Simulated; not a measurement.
Single-point calculation, with input and output: CeRu2Si2

- system: CeRu2Si2 (5 atoms in the cell)
- method: DFT, PBE, plane waves, PAW, Ueff = 30 eV on Ce g

The structure was built on a prototype by a generator; it need not be a known phase.

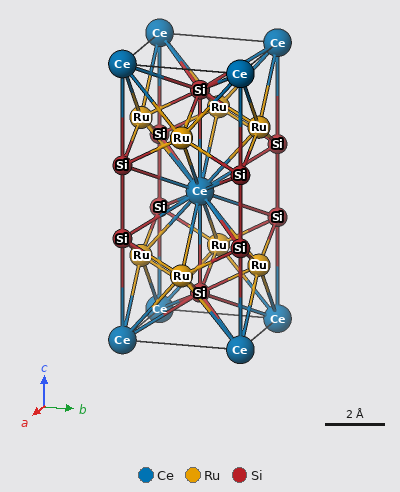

The structure as given in the input (ball-and-stick view of the cell 2 times as large as that of the calculation, set on its symmetry axes, seen slightly off an axis). An atom can appear more than once, as a periodic image.

## Input file
```yaml
crystal:
  lattice:
    - [-2.099811336, 2.099811336, 4.8602304051]
    - [2.099811336, -2.099811336, 4.8602304051]
    - [2.099811336, 2.099811336, -4.8602304051]
  atoms:
    - { symbol: Ce, position: [0.0, 0.0, 0.0], spin: 1.0 }
    - { symbol: Ru, position: [0.75, 0.25, 0.5] }
    - { symbol: Ru, position: [0.25, 0.75, 0.5] }
    - { symbol: Si, position: [0.3675995476, 0.3675995476, 0.0] }
    - { symbol: Si, position: [0.6324004524, 0.6324004524, 0.0] }
basis:
  ecutwfc: 420
  ecutrho_ratio: 4
kpoints:
  mp_grid: { grid: [10, 10, 10] }
hamiltonian:
  xc: pbe
  hubbard: { sites: [{ species: Ce, l: g, u_eff: 30.0 }] }
scf:
  occupations: { method: gaussian, width: 0.05 }
  max_iter: 50
output:
  forces: true
  stress: true
magnetization:
  spin_polarized: true
```

Command:
```bash
dft run input.yaml --threads 4 --pin off --max-ram 7168MiB --backend cpu --events-out ev --progress --plain --runs-dir out
```

## The program's output
```
Error: YAML parse error: error: line 19 column 12: hamiltonian.hubbard: unknown variant `g`, expected one of `s`, `p`, `d`, `f`
  --> <input>:19:12
   |
17 | hamiltonian:
18 |   xc: pbe
19 |   hubbard: { sites: [{ species: Ce, l: g, u_eff: 30.0 }] }
   |            ^ hamiltonian.hubbard: unknown variant `g`, expected one of `s`, `p`, `d`, `f`
20 | scf:
21 |   occupations: { method: gaussian, width: 0.05 }
   |
```

## Outcome

```tsv
quantity	value
outcome	refused by the program
space group (tolerance 0.01 Å)	I4/mmm (139)
hardware	4 threads of Arm Neoverse V1, 24 GiB of memory available, shared host
```

## Diagnosis

This input holds a deliberate fault: a U on a shell that isn't there (`hamiltonian.hubbard`). The program refused the input: “YAML parse error: error: line 19 column 12: hamiltonian.hubbard: unknown variant `g`, expected one of `s`, `p`, `d`, `f` --> <input>:19:12 | 17 | hamiltonian: 18 | xc: pbe 19 | hubbard: { sites: [{ species: Ce, l: g, u_eff: 30.0 }] } | ^ hamiltonian.hubbard: unknown variant `g`, expected one of `s`, `p`, `d`, `f` 20 | …”

Timing: the run behind this (5 atoms in its input) lasted 0.03 s of wall time on 4 threads of Arm Neoverse V1. The machine was shared, so the time is rough. The program was a development build.
